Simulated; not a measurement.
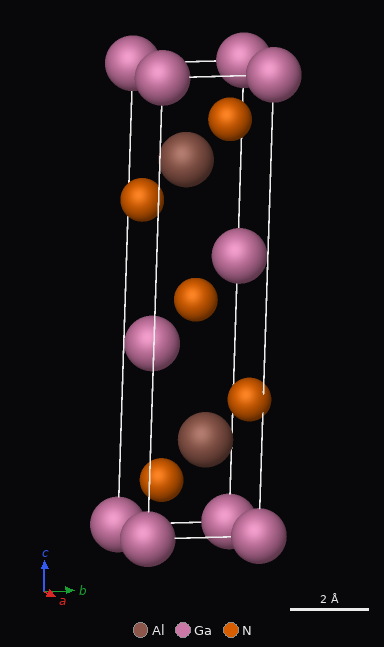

We look at a spheres-only model of the crystal slightly off an axis. Lines trace the edges of the cell (the run's own, in a reduced setting).

```
CELL_PARAMETERS angstrom
-1.48139 2.56585 0.00000
-2.96279 0.00000 0.00000
-1.48139 0.85528 12.10580
ATOMIC_POSITIONS crystal
Al 0.60039 0.60039 0.19883
Al 0.39961 0.39961 0.80117
Ga 0.00000 0.00000 0.00000
Ga 0.20080 0.20080 0.39759
Ga 0.79920 0.79920 0.60241
N 0.70130 0.70130 0.89611
N 0.29870 0.29870 0.10389
N 0.90212 0.90212 0.29364
N 0.50000 0.50000 0.50000
N 0.09788 0.09788 0.70636
```

Level of theory: DFT PBE, scalar-relativistic, plane waves, PAW. Settings were a kinetic-energy cutoff of 420 eV, k-points about 0.20 Å⁻¹ apart, Gaussian smearing of 0.02 eV, no spin polarisation.

What are the atomic charges by Bader's partition?

Al +2.47 e; Ga +1.65 e; N -2.06 to -1.65 e.

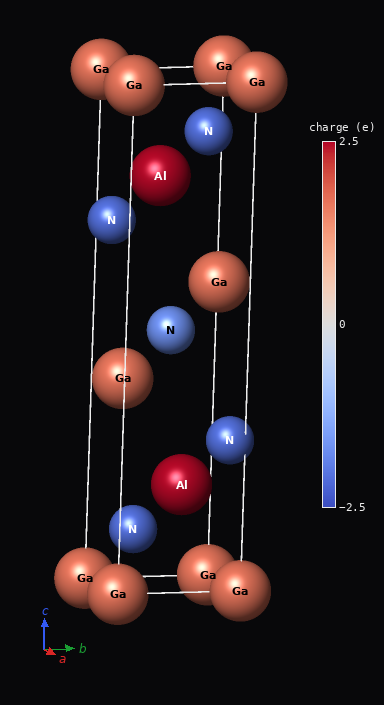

The atoms coloured by those charges.

The structure comes from a structure type filled with these elements by a generator (whether the compound takes this form wasn't checked). Earlier steps of the study, as a rule a relaxation of our own, may have changed the cell and positions, so they can lie some per cent off the listed ones. The program was used for an electronic-structure calculation on it.

Time and hardware: the PBE single point behind this (10 atoms in its input) took 2.7 min on 4 threads of Intel Xeon at 2.5 GHz (Skylake/Cascade Lake), with a peak memory of 1.8 GiB. The command was `dft run input.yaml --threads 4 --pin off --max-ram 8192MiB --backend cpu --events-out ev --progress --plain --runs-dir out`. The host was shared with other jobs. The program was a development build.
